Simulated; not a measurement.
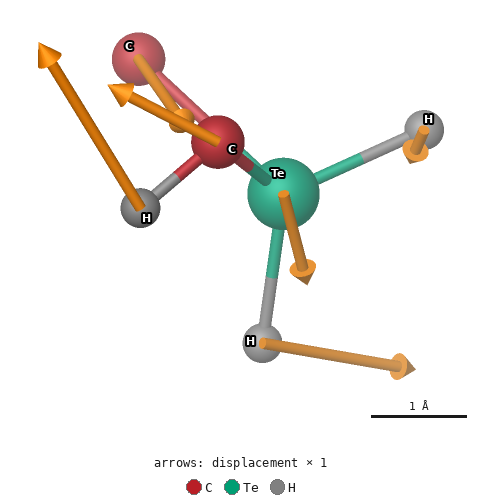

A relaxation of C2H3Te (charge −1). The starting structure is drawn; orange arrows show the displacements, at their true length. The two geometries are superimposed by the best rigid fit.

Style: ball-and-stick. Shown at a tilt.

It is one of the separated reactants of a reaction.

Method: RKS PBE-D4/def2-SVPD. Settings: force threshold 0.03 eV/Å; at most 250 steps.

Q: What happened in the run?

A: The energy falls by 1767.1 kJ/mol in 30 accepted moves (34 points after the start). The largest force component goes from 45 to 0.027 eV/Å. The line search rejected the trial steps at points 17, 28, 30, 32 of the run. An H atom moves most after the best rigid fit: 2.19 Å. Largest moves by element: H 2.19 Å, C 1.79 Å, Te 1.29 Å. Among the contacts that change: H–Te 2.059 → 4.837 Å, C–Te 1.434 → 3.768 Å, C–C 2.296 → 1.249 Å, C–Te 2.239 → 2.562 Å. New bonds form, among them: C–C (2.30 → 1.25 Å). Bonds break, among them: C–Te (1.43 → 3.77 Å). Among the angles between lasting bonds that change: H–Te–H 113.0° → 85.7°. The run took 57 s on 2 threads of Arm Neoverse V1, with other jobs on the host.
